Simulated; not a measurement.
Consider TiSe.

The calculation's input:

```
crystal:
  lattice:
    - [3.4158915767, 0.0, 0.0]
    - [-1.7079457883, 2.958248882, 0.0]
    - [0.0, 0.0, 13.6451619494]
  atoms:
    - { symbol: Ti, position: [1.0, 1.0, 0.0], spin: 2.0 }
    - { symbol: Ti, position: [1.0, 1.0, 0.25], spin: 2.0 }
    - { symbol: Se, position: [0.3333333333, 0.6666666667, 0.125] }
    - { symbol: Se, position: [0.6666666667, 0.3333333333, 0.375] }
    - { symbol: Ti, position: [1.0, 1.0, 0.5], spin: -2.0 }
    - { symbol: Ti, position: [1.0, 1.0, 0.75], spin: -2.0 }
    - { symbol: Se, position: [0.3333333333, 0.6666666667, 0.625] }
    - { symbol: Se, position: [0.6666666667, 0.3333333333, 0.875] }
basis:
  ecutwfc: 420
  ecutrho_ratio: 4
kpoints:
  mp_grid: { grid: [12, 12, 3] }
hamiltonian:
  xc: pbe
scf:
  occupations: { method: gaussian, width: 0.05 }
output:
  forces: true
  stress: true
  eigenvalues: true
  populations: true
  write_density: true
  write_potential: true
  elf: true
  volumetric_format: npy
magnetization:
  spin_polarized: true
```

Launched as:

```sh
dft run input.yaml --threads 2 --pin off --max-ram 2662MiB --backend cpu --events-out ev --progress --plain --runs-dir out
```

Space group P6₃/mmc; started from the NiAs prototype, which need not be the ambient phase; the program warned that a starting moment wasn't kept; spin-polarised, but the moments vanished.

Computed with an electronic-structure code, DFT PBE, scalar-relativistic, plane waves, PAW.

### Predict the valence pseudo-density and electron localisation function between the atoms.

Ti–Se (2.61 Å): the density is about 0.34 e/Å³ at the midpoint, with its minimum of 0.31 e/Å³ about 1.2 Å from Ti; the ELF is about 0.40 at the midpoint.

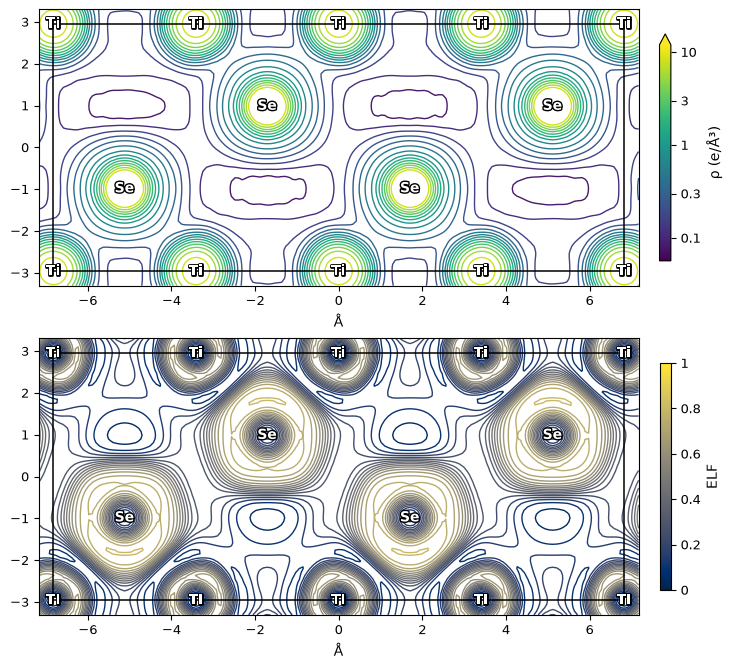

Computed valence pseudo-density and electron localisation function on the (110) plane of the calculation cell, in this order. 

Core electrons are frozen (PAW), and the valence fields are smoothed inside the atomic spheres.

Timing: the PBE single point behind this (8 atoms in its input) took 86 s on 2 threads of Arm Neoverse V2, with a peak memory of 0.93 GiB. The host was shared, so the time is rough. The program was a development build.
